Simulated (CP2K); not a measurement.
**C2H6Si (SMILES C[Si]C) at PBE/DZVP-MOLOPT-SR-GTH (core potential)**

Aim: the energy change on altering one bond length of C2H6Si at PBE/DZVP-MOLOPT-SR-GTH (core potential), from 2 runs. 

The calculation is run with CP2K 2026.2.

2 further runs of the same task are left out: 2 set aside as unsound or not needed. Runs told in other sessions of the task aren't counted.

### Step 1. Starting point

The species is C2H6Si (9 atoms), meant as a singlet with charge 0. As SMILES, `C[Si]C`. Geometry: relaxed at PBE0-D4/def2-TZVP.

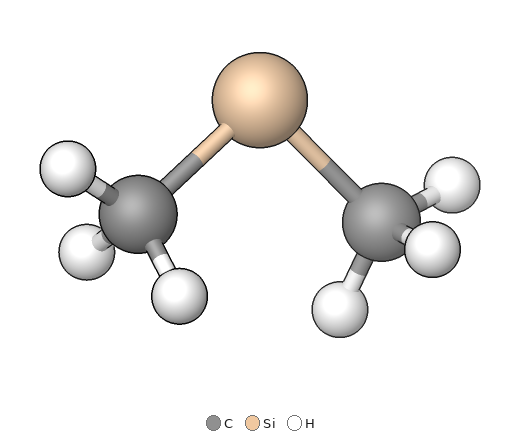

Viewed from a chosen angle; carbon grey, silicon light orange, hydrogen white.

### Step 2. A single-point energy at PBE/DZVP-MOLOPT-SR-GTH (core potential)

Contents of run.inp:

```
&FORCE_EVAL
  METHOD QS
  &DFT
    BASIS_SET_FILE_NAME BASIS_MOLOPT
    POTENTIAL_FILE_NAME GTH_POTENTIALS
    &QS
      METHOD GPW
      EPS_DEFAULT 1.0E-10
    &END QS
    &MGRID
      CUTOFF 400
      REL_CUTOFF 50
      NGRIDS 4
    &END MGRID
    &POISSON
      PERIODIC NONE
      POISSON_SOLVER MULTIPOLE
    &END POISSON
    &SCF
      SCF_GUESS ATOMIC
      EPS_SCF 1.0E-06
      MAX_SCF 40
      &OT
        MINIMIZER DIIS
        PRECONDITIONER FULL_ALL
      &END OT
      &OUTER_SCF
        EPS_SCF 1.0E-06
        MAX_SCF 5
      &END OUTER_SCF
    &END SCF
    &XC
      &XC_FUNCTIONAL PBE
      &END XC_FUNCTIONAL
    &END XC
    # extra output
    &PRINT
      &MOMENTS
        PERIODIC F
        REFERENCE COM
        MAX_MOMENT 1
      &END MOMENTS
      &MO_CUBES
        NLUMO 3
        NHOMO -1
        WRITE_CUBE F
      &END MO_CUBES
      &HIRSHFELD OFF
      &END HIRSHFELD
    &END PRINT
  &END DFT
  &SUBSYS
    &CELL
      ABC 9.5 10.9 10
      PERIODIC NONE
    &END CELL
    &COORD
      C     -0.527400     1.047300    -0.805300
      Si     0.896800    -0.199700    -0.912800
      C      0.601900    -1.069400     0.746000
      H     -1.430700     0.480400    -1.082200
      H     -0.439700     1.875000    -1.511000
      H     -0.703500     1.436700     0.202600
      H     -0.455600    -1.193000     1.001000
      H      1.117900    -2.026600     0.837300
      H      1.028800    -0.397000     1.507100
    &END COORD
    &TOPOLOGY
      &CENTER_COORDINATES
      &END CENTER_COORDINATES
    &END TOPOLOGY
    &KIND C
      BASIS_SET DZVP-MOLOPT-SR-GTH-q4
      POTENTIAL GTH-PBE-q4
    &END KIND
    &KIND Si
      BASIS_SET DZVP-MOLOPT-SR-GTH-q4
      POTENTIAL GTH-PBE-q4
    &END KIND
    &KIND H
      BASIS_SET DZVP-MOLOPT-SR-GTH-q1
      POTENTIAL GTH-PBE-q1
    &END KIND
  &END SUBSYS
&END FORCE_EVAL

&GLOBAL
  PROJECT run
  RUN_TYPE ENERGY
  PRINT_LEVEL MEDIUM
&END GLOBAL
```

On the command line:

```bash
$ OMP_NUM_THREADS=1 cp2k.psmp run.inp > run.out
```

The program printed:

```text
CP2K| version string:                                       CP2K version 2026.2
[...]
 GLOBAL| Method name                                                        CP2K
[...]
 GLOBAL| Run type                                                         ENERGY
[...]
 DFT| Spin restricted Kohn-Sham (RKS) calculation                            RKS
 DFT| Multiplicity                                                             1
[...]
 DFT| Charge                                                                   0
[...]
 FUNCTIONAL| PBE:
 QS| Method:                                                                 GPW
[...]
 QS| Density cutoff [a.u.]:                                                200.0
[...]
 QS| Relative density cutoff [a.u.]:                                        25.0
[...]
                             - Atoms:                                          9
[...]
                             - Spherical basis functions:                     69
[...]
 Number of electrons:                                                         18
[...]
     1 OT DIIS     0.15E+00    1.4     0.20188323       -17.5095545215 -1.75E+01
[...]
    23 OT DIIS     0.15E+00    1.6     0.00000081       -18.7930950415 -3.27E-11
  *** SCF run converged in    23 steps ***
[...]
  Overlap energy of the core charge distribution:               0.00000161208677
  Self energy of the core charge distribution:                -45.39085203488779
  Core Hamiltonian energy:                                     13.56524088528390
  Hartree energy:                                              19.83755964467015
  Exchange-correlation energy:                                 -6.80504514867586
  Total energy:                                               -18.79309504152283
[...]
                     Mulliken Population Analysis
 #  Atom  Element  Kind  Atomic population                           Net charge
       1     C        1          4.406396                             -0.406396
       2     Si       2          3.684234                              0.315766
       3     C        1          4.406334                             -0.406334
       4     H        3          0.912511                              0.087489
       5     H        3          0.923063                              0.076937
       6     H        3          0.915933                              0.084067
       7     H        3          0.915636                              0.084364
       8     H        3          0.923084                              0.076916
       9     H        3          0.912808                              0.087192
 # Total charge                             18.000000                 -0.000000
[...]
  Dipole moment [Debye]
    X= -0.7400824E+00 Y=  0.1546389E+00 Z=  0.7469487E+00  Total=      1.0628111
[...]
 HOMO - LUMO gap [eV] :    1.880720
 ENERGY| Total FORCE_EVAL ( QS ) energy [hartree]            -18.793095041522829
[...]
```

Run time: 40 s. Hardware: 1 thread of Intel Xeon Platinum 8488C (Sapphire Rapids), shared host; peak memory 0.87 GiB.

### Step 3. The distorted shape, same level

Contents of run.inp:

```
&global
   project run
   run_type ENERGY
   print_level MEDIUM
&end global

&force_eval
   method Quickstep
   &dft
      basis_set_file_name BASIS_MOLOPT
      potential_file_name GTH_POTENTIALS
      # Quickstep
      &qs
         method GPW
         eps_default 1.0E-10
      &end qs
      &mgrid
         cutoff 400
         rel_cutoff 50
         ngrids 4
      &end mgrid
      &poisson
         periodic NONE
         poisson_solver MULTIPOLE
      &end poisson
      # SCF settings
      &scf
         scf_guess ATOMIC
         eps_scf 1.0E-06
         max_scf 150
         added_mos 3
         &diagonalization
            algorithm STANDARD
         &end diagonalization
         &mixing
            method BROYDEN_MIXING
            alpha 0.3
            nbuffer 8
         &end mixing
      &end scf
      # functional
      &xc
         &xc_functional PBE
         &end xc_functional
      &end xc
      &print
         &moments
            periodic F
            reference COM
            max_moment 1
         &end moments
         &mo ON
            energies T
            occupation_numbers T
            ndigits 6
            &each
               qs_scf 0
            &end each
            add_last NUMERIC
         &end mo
         &hirshfeld OFF
         &end hirshfeld
      &end print
   &end dft
   # structure
   &subsys
      &cell
         abc 9.6 10.9 10.2
         periodic NONE
      &end cell
      &coord
         UNIT bohr
         C     -1.2386229     1.5979713    -1.9532153
         Si     1.4527251    -0.7585172    -2.1563608
         C      0.8954448    -2.4020120     0.9783169
         H     -2.9456125     0.5266856    -2.4764804
         H     -1.0728939     3.1620976    -3.2867950
         H     -1.5714036     2.3338307    -0.0485603
         H     -1.1029405    -2.6355821     1.4601970
         H      1.8705435    -4.2108578     1.1508489
         H      1.9441502    -0.7502213     2.8480062
      &end coord
      &topology
         &center_coordinates
         &end center_coordinates
      &end topology
      &kind C
         basis_set DZVP-MOLOPT-SR-GTH-q4
         potential GTH-PBE-q4
      &end kind
      &kind Si
         basis_set DZVP-MOLOPT-SR-GTH-q4
         potential GTH-PBE-q4
      &end kind
      &kind H
         basis_set DZVP-MOLOPT-SR-GTH-q1
         potential GTH-PBE-q1
      &end kind
   &end subsys
&end force_eval
```

On the command line:

```bash
$ OMP_NUM_THREADS=1 cp2k.psmp run.inp > run.out
```

The program printed:

```text
CP2K| version string:                                       CP2K version 2026.2
[...]
 GLOBAL| Method name                                                        CP2K
[...]
 GLOBAL| Run type                                                         ENERGY
[...]
 DFT| Spin restricted Kohn-Sham (RKS) calculation                            RKS
 DFT| Multiplicity                                                             1
[...]
 DFT| Charge                                                                   0
[...]
 FUNCTIONAL| PBE:
 QS| Method:                                                                 GPW
[...]
 QS| Density cutoff [a.u.]:                                                200.0
[...]
 QS| Relative density cutoff [a.u.]:                                        25.0
[...]
                             - Atoms:                                          9
[...]
                             - Spherical basis functions:                     69
[...]
 Number of electrons:                                                         18
[...]
     1 NoMix/Diag. 0.30E+00    2.1     0.87629206       -17.7877520498 -1.78E+01
[...]
    19 Broy./Diag. 0.30E+00    2.2     0.00000086       -18.7571495974  3.09E-06
  *** SCF run converged in    19 steps ***
[...]
  Overlap energy of the core charge distribution:               0.00000138380187
  Self energy of the core charge distribution:                -45.39085203488779
  Core Hamiltonian energy:                                     13.36532167097571
  Hartree energy:                                              19.99641918046801
  Exchange-correlation energy:                                 -6.72803979778934
  Total energy:                                               -18.75714959743154
[...]
                     Mulliken Population Analysis
 #  Atom  Element  Kind  Atomic population                           Net charge
       1     C        1          4.406976                             -0.406976
       2     Si       2          3.722334                              0.277666
       3     C        1          4.425288                             -0.425288
       4     H        3          0.913084                              0.086916
       5     H        3          0.923520                              0.076480
       6     H        3          0.917870                              0.082130
       7     H        3          0.925589                              0.074411
       8     H        3          0.932361                              0.067639
       9     H        3          0.832978                              0.167022
 # Total charge                             18.000000                  0.000000
[...]
  Dipole moment [Debye]
    X= -0.6955265E+00 Y=  0.1559174E+00 Z=  0.8961754E+00  Total=      1.1450754
 ENERGY| Total FORCE_EVAL ( QS ) energy [hartree]            -18.757149597431539
[...]
```

Run time: 44 s. Hardware: 1 thread of Intel Xeon Platinum 8488C (Sapphire Rapids), shared host; peak memory 1.5 GiB.

### Step 4. Results

Level: PBE/DZVP-MOLOPT-SR-GTH (core potential).

| quantity | value |
| --- | --- |
| first shape: total energy | -18.79310 Eh |
| first shape: dipole moment | 1.06 D |
| first shape: HOMO energy | -4.44 eV |
| first shape: LUMO energy | -2.56 eV |
| first shape: HOMO–LUMO gap | 1.88 eV |
| distorted shape: total energy | -18.75715 Eh |
| distorted shape: dipole moment | 1.15 D |
| distorted shape: HOMO energy | -4.42 eV |
| distorted shape: LUMO energy | -2.53 eV |
| distorted shape: HOMO–LUMO gap | 1.89 eV |
| energy change with the C3–H9 bond stretched from 1.102 to 1.432 Å | 0.978 eV |

**Reading.** With the C3–H9 bond stretched from 1.102 to 1.432 Å the energy rises by 0.98 eV (22.6 kcal/mol). The first shape isn't relaxed at this level, so the change isn't measured from a minimum.
